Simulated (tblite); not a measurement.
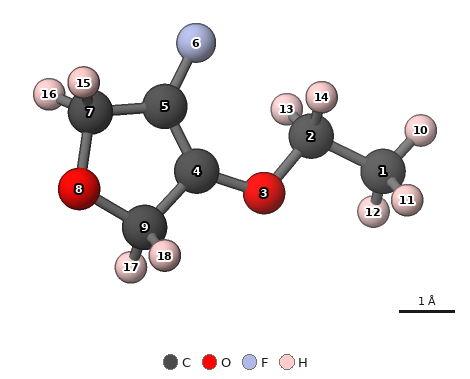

Figure 1. The input geometry (ball-and-stick view, seen at a tilt; atoms are numbered from 1 in the order of the input). Bond lengths as drawn: C–C 1.33 to 1.53 Å, C–F 1.35 Å, C–H 1.08 to 1.10 Å and C–O 1.37 to 1.45 Å.

**C₆H₉FO₂: geometry relaxation (part 1 of 2)**

C₆H₉FO₂, SMILES CCOC1=C(F)COC1, computed with GFN2-xTB geometry optimisation, gas phase (tblite 0.8.0).

It belongs to a series of runs on one base structure; here: constitutional isomer.

## Input file
```
{"job": {"kind": "relax", "xc": "GFN2-xTB", "basis": "xTB"}, "charge": 0, "multiplicity": 1}
C      3.047100     0.115700    -0.449500
C      1.564400    -0.182200    -0.685500
O      0.841800     0.331900     0.434300
C     -0.518200     0.158700     0.387700
C     -1.314000    -0.440600    -0.487300
F     -0.909700    -1.020200    -1.637200
C     -2.722500    -0.367400    -0.063300
O     -2.704900     0.333600     1.206300
C     -1.337900     0.667400     1.518700
H      3.643800    -0.263900    -1.268300
H      3.195800     1.196400    -0.362000
H      3.382200    -0.335900     0.488300
H      1.427000    -1.270700    -0.732600
H      1.245300     0.289100    -1.609400
H     -3.344900     0.199200    -0.763400
H     -3.154300    -1.363500     0.107100
H     -1.078600     0.206100     2.474000
H     -1.271100     1.752700     1.610400
```

The first line tells a small driver script what to run in tblite; the rest is the geometry in Å.

Run on 1 CPU thread, shared host.

Command:
```bash
OMP_NUM_THREADS=1 python <driver script> task.json out
```

## Log
```
step      E/eV     max force
  0    -823.74174    1.345
  1    -823.81247    0.480
  2    -823.82155    0.424
  3    -823.82885    0.291
  4    -823.83631    0.187
  5    -823.83912    0.137
  6    -823.84032    0.099
  7    -823.84150    0.084
  8    -823.84231    0.056
  9    -823.84288    0.053
 10    -823.84325    0.047
 11    -823.84352    0.039
 12    -823.84372    0.034
 13    -823.84387    0.025
 14    -823.84400    0.032
 15    -823.84413    0.030
 16    -823.84428    0.036
 17    -823.84444    0.041
 18    -823.84458    0.032
 19    -823.84467    0.021
 20    -823.84475    0.025
 21    -823.84484    0.030
 22    -823.84494    0.027
 23    -823.84504    0.027
 24    -823.84513    0.023
 25    -823.84523    0.025
 26    -823.84534    0.021
 27    -823.84544    0.021
 28    -823.84552    0.021
 29    -823.84557    0.017
 30    -823.84561    0.014
 31    -823.84563    0.013
 32    -823.84565    0.010
```

## Trajectory as extended XYZ (Å, eV, eV/Å), 27 of the 33 frames kept, from step=0 to step=32
```
18
Properties=species:S:1:pos:R:3:forces:R:3 step=0 energy=-823.74174
C     3.0471    0.1157   -0.4495   -0.1670   0.3030   0.3830
C     1.5644   -0.1822   -0.6855    0.6730  -0.1660   0.6120
O     0.8418    0.3319    0.4343   -0.9100  -0.0830  -0.2840
C    -0.5182    0.1587    0.3877    1.3360   0.0380   0.1540
C    -1.3140   -0.4406   -0.4873    0.8210   0.1380  -0.0990
F    -0.9097   -1.0202   -1.6372   -0.4300  -0.1550  -0.1890
C    -2.7225   -0.3674   -0.0633   -0.8160   0.1610   0.8110
O    -2.7049    0.3336    1.2063    0.8730  -0.3940  -0.8910
C    -1.3379    0.6674    1.5187   -0.9180   0.1240   0.1980
H     3.6438   -0.2639   -1.2683    0.0090  -0.0510  -0.0760
H     3.1958    1.1964   -0.3620   -0.0260  -0.2140  -0.0780
H     3.3822   -0.3359    0.4883   -0.0990   0.0150  -0.2160
H     1.4270   -1.2707   -0.7326   -0.1080   0.0970  -0.1490
H     1.2453    0.2891   -1.6094   -0.2240   0.0510  -0.1870
H    -3.3449    0.1992   -0.7634   -0.1260  -0.0600  -0.0620
H    -3.1543   -1.3635    0.1071   -0.1160   0.0430  -0.1210
H    -1.0786    0.2061    2.4740    0.1190  -0.0180   0.0910
H    -1.2711    1.7527    1.6104    0.1100   0.1710   0.1040
18
Properties=species:S:1:pos:R:3:forces:R:3 step=1 energy=-823.81247
C     3.0447    0.1200   -0.4441    0.0800   0.0400   0.0940
C     1.5740   -0.1845   -0.6768    0.1250   0.0500   0.0720
O     0.8288    0.3307    0.4303    0.2490   0.1100  -0.0470
C    -0.4991    0.1593    0.3899   -0.2200  -0.1740   0.0000
C    -1.3023   -0.4386   -0.4887    0.2470   0.2680   0.3130
F    -0.9159   -1.0224   -1.6399   -0.3320  -0.1910  -0.2730
C    -2.7341   -0.3651   -0.0517    0.1720   0.0510   0.0970
O    -2.6924    0.3279    1.1936    0.2590  -0.1330  -0.2800
C    -1.3510    0.6692    1.5215   -0.0910  -0.0090  -0.0800
H     3.6439   -0.2647   -1.2694   -0.1190   0.0360   0.0970
H     3.1954    1.1934   -0.3631   -0.0040   0.0060  -0.0380
H     3.3808   -0.3357    0.4852   -0.0200  -0.0220  -0.0530
H     1.4254   -1.2693   -0.7347   -0.0610   0.0410  -0.1010
H     1.2421    0.2898   -1.6121   -0.0590  -0.1170   0.1380
H    -3.3467    0.1983   -0.7643   -0.1310  -0.0500  -0.0290
H    -3.1559   -1.3629    0.1054   -0.1640  -0.0600  -0.0630
H    -1.0769    0.2059    2.4753    0.0320   0.0140   0.0520
H    -1.2696    1.7551    1.6119    0.0380   0.1380   0.1000
18
Properties=species:S:1:pos:R:3:forces:R:3 step=2 energy=-823.82155
C     3.0457    0.1212   -0.4419    0.0640   0.0100   0.0150
C     1.5772   -0.1841   -0.6745    0.0170   0.0300  -0.0090
O     0.8310    0.3323    0.4290    0.1020   0.1050   0.0280
C    -0.5001    0.1566    0.3902    0.2740   0.1040   0.3070
C    -1.2970   -0.4342   -0.4840   -0.1630  -0.1510  -0.3170
F    -0.9218   -1.0257   -1.6445   -0.3480  -0.0520  -0.0130
C    -2.7329   -0.3640   -0.0487    0.1990  -0.0520  -0.1430
O    -2.6868    0.3252    1.1877    0.0150  -0.0110  -0.0120
C    -1.3541    0.6693    1.5206    0.1190   0.0250  -0.0250
H     3.6420   -0.2642   -1.2680   -0.0930   0.0300   0.0790
H     3.1953    1.1931   -0.3638    0.0090   0.0590  -0.0190
H     3.3803   -0.3360    0.4840    0.0140  -0.0410   0.0240
H     1.4243   -1.2685   -0.7365   -0.0370   0.0410  -0.0750
H     1.2408    0.2881   -1.6103   -0.0290  -0.1060   0.1380
H    -3.3490    0.1974   -0.7649   -0.0610  -0.0770   0.0130
H    -3.1587   -1.3637    0.1042   -0.1030  -0.0090  -0.0640
H    -1.0762    0.2060    2.4763    0.0010   0.0350   0.0000
H    -1.2688    1.7576    1.6136    0.0190   0.0590   0.0750
18
Properties=species:S:1:pos:R:3:forces:R:3 step=4 energy=-823.83631
C     3.0487    0.1236   -0.4384   -0.0420   0.0100   0.0160
C     1.5816   -0.1828   -0.6714   -0.0410  -0.0010   0.0520
O     0.8390    0.3397    0.4300    0.0180   0.0360   0.0750
C    -0.4918    0.1544    0.3978    0.0260  -0.0600  -0.1750
C    -1.2930   -0.4328   -0.4885    0.0430   0.0060   0.0120
F    -0.9465   -1.0325   -1.6512   -0.1710  -0.0300  -0.0130
C    -2.7248   -0.3667   -0.0536   -0.0340  -0.0580  -0.0910
O    -2.6797    0.3220    1.1812   -0.0510   0.0520   0.1020
C    -1.3508    0.6717    1.5202    0.1390   0.0190   0.0110
H     3.6362   -0.2626   -1.2636    0.0340  -0.0200  -0.0430
H     3.1959    1.1959   -0.3655    0.0220   0.0530   0.0150
H     3.3808   -0.3386    0.4845    0.0390  -0.0160   0.0660
H     1.4212   -1.2654   -0.7423   -0.0070   0.0070   0.0050
H     1.2375    0.2814   -1.6023   -0.0300   0.0130  -0.0120
H    -3.3540    0.1920   -0.7644    0.0340  -0.0680   0.0130
H    -3.1663   -1.3641    0.0992    0.0250   0.0480  -0.0630
H    -1.0756    0.2084    2.4773   -0.0110   0.0400   0.0030
H    -1.2670    1.7626    1.6194    0.0080  -0.0310   0.0260
18
Properties=species:S:1:pos:R:3:forces:R:3 step=5 energy=-823.83912
C     3.0488    0.1246   -0.4368   -0.0130  -0.0010   0.0090
C     1.5823   -0.1823   -0.6692   -0.0380   0.0140   0.0410
O     0.8419    0.3428    0.4317   -0.0180  -0.0150   0.0400
C    -0.4883    0.1526    0.3970   -0.0140  -0.0100  -0.1360
C    -1.2910   -0.4323   -0.4899    0.0030  -0.0080   0.0220
F    -0.9581   -1.0354   -1.6538   -0.0970  -0.0290  -0.0260
C    -2.7227   -0.3686   -0.0567   -0.0460   0.0190   0.0460
O    -2.6783    0.3219    1.1809   -0.0040   0.0300   0.0490
C    -1.3471    0.6728    1.5200    0.0520  -0.0210  -0.0290
H     3.6350   -0.2625   -1.2630    0.0390  -0.0140  -0.0350
H     3.1965    1.1979   -0.3657    0.0170   0.0180   0.0240
H     3.3817   -0.3397    0.4859    0.0300   0.0120   0.0390
H     1.4200   -1.2642   -0.7440   -0.0010  -0.0050   0.0380
H     1.2358    0.2795   -1.5999   -0.0240   0.0400  -0.0270
H    -3.3549    0.1888   -0.7641    0.0410  -0.0370  -0.0160
H    -3.1684   -1.3633    0.0962    0.0500   0.0190  -0.0500
H    -1.0756    0.2099    2.4777    0.0060   0.0270   0.0090
H    -1.2663    1.7637    1.6219    0.0200  -0.0400   0.0020
18
Properties=species:S:1:pos:R:3:forces:R:3 step=6 energy=-823.84032
C     3.0488    0.1249   -0.4361    0.0090  -0.0040   0.0030
C     1.5819   -0.1818   -0.6678   -0.0150   0.0170   0.0130
O     0.8428    0.3438    0.4331   -0.0290  -0.0350   0.0110
C    -0.4869    0.1520    0.3949   -0.0280   0.0220  -0.0670
C    -1.2906   -0.4325   -0.4905   -0.0310  -0.0210   0.0060
F    -0.9646   -1.0371   -1.6553   -0.0680  -0.0280  -0.0310
C    -2.7224   -0.3689   -0.0570   -0.0240   0.0460   0.0840
O    -2.6777    0.3223    1.1815    0.0190   0.0150   0.0170
C    -1.3448    0.6728    1.5193    0.0010  -0.0300  -0.0330
H     3.6350   -0.2627   -1.2632    0.0230  -0.0030  -0.0110
H     3.1970    1.1989   -0.3654    0.0130  -0.0090   0.0250
H     3.3826   -0.3400    0.4871    0.0190   0.0260   0.0140
H     1.4195   -1.2638   -0.7441   -0.0010   0.0000   0.0490
H     1.2347    0.2794   -1.5993   -0.0170   0.0400  -0.0110
H    -3.3547    0.1869   -0.7643    0.0330  -0.0120  -0.0280
H    -3.1684   -1.3627    0.0942    0.0480  -0.0040  -0.0320
H    -1.0755    0.2110    2.4781    0.0190   0.0160   0.0010
H    -1.2656    1.7635    1.6229    0.0280  -0.0370  -0.0110
18
Properties=species:S:1:pos:R:3:forces:R:3 step=7 energy=-823.84150
C     3.0491    0.1251   -0.4354    0.0230  -0.0040  -0.0030
C     1.5812   -0.1809   -0.6662    0.0190   0.0120  -0.0180
O     0.8430    0.3440    0.4346   -0.0310  -0.0430  -0.0210
C    -0.4862    0.1521    0.3917   -0.0350   0.0370   0.0100
C    -1.2911   -0.4333   -0.4912   -0.0510  -0.0260  -0.0130
F    -0.9723   -1.0392   -1.6572   -0.0460  -0.0220  -0.0260
C    -2.7226   -0.3682   -0.0557    0.0000   0.0450   0.0710
O    -2.6768    0.3232    1.1827    0.0230   0.0000  -0.0080
C    -1.3425    0.6721    1.5180   -0.0380  -0.0220  -0.0180
H     3.6356   -0.2629   -1.2636    0.0020   0.0090   0.0180
H     3.1978    1.1997   -0.3645    0.0100  -0.0300   0.0210
H     3.3839   -0.3396    0.4886    0.0070   0.0350  -0.0130
H     1.4190   -1.2634   -0.7430   -0.0020   0.0100   0.0500
H     1.2333    0.2802   -1.5988   -0.0060   0.0300   0.0170
H    -3.3537    0.1849   -0.7651    0.0190   0.0160  -0.0270
H    -3.1673   -1.3623    0.0915    0.0360  -0.0240  -0.0040
H    -1.0749    0.2124    2.4783    0.0340   0.0010  -0.0130
H    -1.2643    1.7624    1.6236    0.0360  -0.0230  -0.0230
18
Properties=species:S:1:pos:R:3:forces:R:3 step=9 energy=-823.84288
C     3.0501    0.1252   -0.4348    0.0060   0.0040  -0.0010
C     1.5812   -0.1797   -0.6655    0.0240  -0.0050  -0.0170
O     0.8415    0.3420    0.4354   -0.0140  -0.0120  -0.0280
C    -0.4876    0.1532    0.3873   -0.0170  -0.0070   0.0360
C    -1.2938   -0.4353   -0.4922   -0.0210  -0.0020  -0.0130
F    -0.9833   -1.0425   -1.6604   -0.0290  -0.0040  -0.0010
C    -2.7233   -0.3659   -0.0519    0.0020  -0.0100  -0.0240
O    -2.6758    0.3244    1.1845   -0.0170  -0.0100  -0.0100
C    -1.3412    0.6706    1.5162   -0.0270   0.0070   0.0110
H     3.6366   -0.2627   -1.2633   -0.0060   0.0110   0.0250
H     3.1994    1.1992   -0.3623    0.0090  -0.0140   0.0080
H     3.3858   -0.3374    0.4898    0.0000   0.0160  -0.0160
H     1.4184   -1.2623   -0.7390    0.0030   0.0100   0.0200
H     1.2316    0.2828   -1.5975    0.0090   0.0090   0.0300
H    -3.3513    0.1836   -0.7671   -0.0030   0.0360   0.0010
H    -3.1638   -1.3628    0.0887    0.0060  -0.0190   0.0320
H    -1.0723    0.2139    2.4777    0.0410  -0.0230  -0.0250
H    -1.2608    1.7599    1.6229    0.0330   0.0120  -0.0280
18
Properties=species:S:1:pos:R:3:forces:R:3 step=10 energy=-823.84325
C     3.0505    0.1253   -0.4347   -0.0050   0.0070   0.0040
C     1.5818   -0.1794   -0.6657    0.0050  -0.0070   0.0010
O     0.8406    0.3410    0.4350   -0.0060   0.0060  -0.0110
C    -0.4887    0.1533    0.3866   -0.0050  -0.0290   0.0120
C    -1.2951   -0.4359   -0.4926   -0.0040   0.0080  -0.0060
F    -0.9869   -1.0435   -1.6612   -0.0210   0.0010   0.0060
C    -2.7237   -0.3655   -0.0513   -0.0090  -0.0230  -0.0400
O    -2.6759    0.3246    1.1848   -0.0250  -0.0070  -0.0040
C    -1.3416    0.6704    1.5160   -0.0070   0.0110   0.0080
H     3.6369   -0.2624   -1.2627    0.0020   0.0050   0.0120
H     3.2001    1.1987   -0.3615    0.0090   0.0060   0.0030
H     3.3864   -0.3363    0.4897    0.0020   0.0020  -0.0020
H     1.4184   -1.2618   -0.7373    0.0060   0.0000   0.0030
H     1.2313    0.2839   -1.5965    0.0120   0.0050   0.0160
H    -3.3506    0.1841   -0.7676   -0.0090   0.0290   0.0110
H    -3.1626   -1.3634    0.0887   -0.0040  -0.0080   0.0330
H    -1.0706    0.2137    2.4769    0.0340  -0.0240  -0.0220
H    -1.2590    1.7594    1.6219    0.0240   0.0180  -0.0230
18
Properties=species:S:1:pos:R:3:forces:R:3 step=11 energy=-823.84352
C     3.0507    0.1255   -0.4345   -0.0090   0.0080   0.0080
C     1.5823   -0.1794   -0.6657   -0.0110  -0.0040   0.0160
O     0.8398    0.3404    0.4344   -0.0010   0.0170   0.0080
C    -0.4896    0.1528    0.3864    0.0040  -0.0360  -0.0100
C    -1.2960   -0.4361   -0.4930    0.0040   0.0110  -0.0020
F    -0.9900   -1.0443   -1.6618   -0.0110   0.0020   0.0060
C    -2.7242   -0.3655   -0.0515   -0.0170  -0.0190  -0.0290
O    -2.6764    0.3245    1.1848   -0.0180  -0.0030   0.0010
C    -1.3421    0.6703    1.5159    0.0100   0.0060  -0.0030
H     3.6371   -0.2620   -1.2620    0.0090   0.0000   0.0000
H     3.2007    1.1984   -0.3608    0.0070   0.0210   0.0000
H     3.3868   -0.3355    0.4896    0.0040  -0.0080   0.0110
H     1.4185   -1.2614   -0.7360    0.0090  -0.0090  -0.0090
H     1.2314    0.2848   -1.5955    0.0120   0.0020  -0.0010
H    -3.3503    0.1851   -0.7679   -0.0130   0.0180   0.0160
H    -3.1618   -1.3640    0.0894   -0.0120   0.0010   0.0260
H    -1.0686    0.2131    2.4758    0.0220  -0.0200  -0.0190
H    -1.2572    1.7594    1.6208    0.0140   0.0140  -0.0190
18
Properties=species:S:1:pos:R:3:forces:R:3 step=12 energy=-823.84372
C     3.0507    0.1258   -0.4342   -0.0060   0.0080   0.0100
C     1.5825   -0.1794   -0.6655   -0.0160   0.0010   0.0200
O     0.8393    0.3403    0.4341    0.0000   0.0170   0.0170
C    -0.4900    0.1519    0.3863    0.0060  -0.0280  -0.0190
C    -1.2967   -0.4361   -0.4934    0.0020   0.0070  -0.0010
F    -0.9925   -1.0449   -1.6622    0.0000   0.0010   0.0010
C    -2.7247   -0.3658   -0.0521   -0.0180  -0.0060  -0.0040
O    -2.6770    0.3244    1.1847   -0.0020   0.0020   0.0040
C    -1.3423    0.6704    1.5157    0.0160  -0.0020  -0.0130
H     3.6373   -0.2618   -1.2614    0.0090  -0.0010  -0.0040
H     3.2014    1.1986   -0.3603    0.0040   0.0230  -0.0010
H     3.3871   -0.3350    0.4897    0.0030  -0.0110   0.0160
H     1.4187   -1.2613   -0.7353    0.0100  -0.0120  -0.0140
H     1.2316    0.2855   -1.5947    0.0100  -0.0010  -0.0110
H    -3.3505    0.1862   -0.7677   -0.0160   0.0060   0.0150
H    -3.1615   -1.3645    0.0903   -0.0170   0.0060   0.0160
H    -1.0667    0.2123    2.4747    0.0100  -0.0120  -0.0170
H    -1.2556    1.7598    1.6196    0.0050   0.0020  -0.0150
18
Properties=species:S:1:pos:R:3:forces:R:3 step=14 energy=-823.84400
C     3.0508    0.1267   -0.4332    0.0070   0.0030   0.0100
C     1.5823   -0.1792   -0.6643    0.0050   0.0060   0.0040
O     0.8386    0.3409    0.4345   -0.0030  -0.0040   0.0040
C    -0.4903    0.1496    0.3857   -0.0010   0.0050  -0.0120
C    -1.2980   -0.4360   -0.4944   -0.0100  -0.0070  -0.0070
F    -0.9962   -1.0458   -1.6630    0.0120  -0.0040  -0.0090
C    -2.7260   -0.3662   -0.0526   -0.0040   0.0150   0.0280
O    -2.6774    0.3243    1.1847    0.0200   0.0080   0.0060
C    -1.3419    0.6702    1.5146    0.0100  -0.0110  -0.0160
H     3.6379   -0.2613   -1.2606   -0.0020   0.0050   0.0060
H     3.2023    1.1999   -0.3597   -0.0030   0.0040   0.0010
H     3.3878   -0.3349    0.4906   -0.0010  -0.0020   0.0080
H     1.4195   -1.2617   -0.7350    0.0070   0.0020  -0.0090
H     1.2325    0.2861   -1.5939    0.0070  -0.0070  -0.0060
H    -3.3517    0.1878   -0.7668   -0.0190  -0.0090   0.0130
H    -3.1622   -1.3648    0.0923   -0.0200   0.0120   0.0010
H    -1.0637    0.2107    2.4723   -0.0030   0.0010  -0.0110
H    -1.2532    1.7600    1.6172   -0.0020  -0.0180  -0.0110
18
Properties=species:S:1:pos:R:3:forces:R:3 step=15 energy=-823.84413
C     3.0510    0.1272   -0.4324    0.0100   0.0010   0.0080
C     1.5823   -0.1790   -0.6635    0.0180   0.0040  -0.0080
O     0.8382    0.3411    0.4348   -0.0030  -0.0170  -0.0110
C    -0.4904    0.1485    0.3848   -0.0040   0.0170  -0.0060
C    -1.2988   -0.4361   -0.4951   -0.0120  -0.0120  -0.0080
F    -0.9976   -1.0463   -1.6635    0.0120  -0.0040  -0.0100
C    -2.7269   -0.3661   -0.0522    0.0040   0.0160   0.0250
O    -2.6771    0.3245    1.1850    0.0190   0.0070   0.0050
C    -1.3413    0.6698    1.5136    0.0040  -0.0100  -0.0090
H     3.6382   -0.2609   -1.2600   -0.0080   0.0080   0.0130
H     3.2027    1.2008   -0.3594   -0.0060  -0.0070   0.0030
H     3.3881   -0.3350    0.4914   -0.0030   0.0060   0.0020
H     1.4201   -1.2618   -0.7351    0.0060   0.0120  -0.0030
H     1.2331    0.2862   -1.5938    0.0060  -0.0090   0.0020
H    -3.3528    0.1884   -0.7659   -0.0180  -0.0120   0.0130
H    -3.1632   -1.3646    0.0934   -0.0200   0.0130  -0.0010
H    -1.0623    0.2098    2.4707   -0.0050   0.0040  -0.0050
H    -1.2521    1.7597    1.6156   -0.0010  -0.0190  -0.0080
18
Properties=species:S:1:pos:R:3:forces:R:3 step=16 energy=-823.84428
C     3.0513    0.1279   -0.4314    0.0090  -0.0010   0.0050
C     1.5825   -0.1786   -0.6627    0.0270   0.0000  -0.0190
O     0.8376    0.3410    0.4351   -0.0010  -0.0260  -0.0250
C    -0.4907    0.1474    0.3836   -0.0060   0.0230  -0.0040
C    -1.3000   -0.4364   -0.4959   -0.0090  -0.0140  -0.0080
F    -0.9989   -1.0469   -1.6643    0.0070  -0.0040  -0.0090
C    -2.7280   -0.3657   -0.0513    0.0100   0.0090   0.0110
O    -2.6766    0.3249    1.1855    0.0100   0.0050   0.0030
C    -1.3404    0.6692    1.5123   -0.0020  -0.0050   0.0020
H     3.6384   -0.2603   -1.2592   -0.0100   0.0090   0.0160
H     3.2031    1.2016   -0.3590   -0.0070  -0.0150   0.0070
H     3.3884   -0.3349    0.4923   -0.0040   0.0120  -0.0020
H     1.4210   -1.2617   -0.7353    0.0060   0.0180   0.0010
H     1.2341    0.2863   -1.5936    0.0050  -0.0080   0.0070
H    -3.3545    0.1888   -0.7645   -0.0170  -0.0120   0.0130
H    -3.1646   -1.3641    0.0947   -0.0180   0.0140  -0.0010
H    -1.0607    0.2089    2.4688   -0.0030   0.0050   0.0050
H    -1.2507    1.7589    1.6136    0.0020  -0.0120  -0.0030
```

A run of the GFN2-xTB geometry optimisation behind this (18 atoms in its input) took 0.31 s of wall time on one thread of Intel Xeon Platinum 8259CL, with a peak memory of 0.18 GiB. The machine was shared with other jobs, which can slow a run.
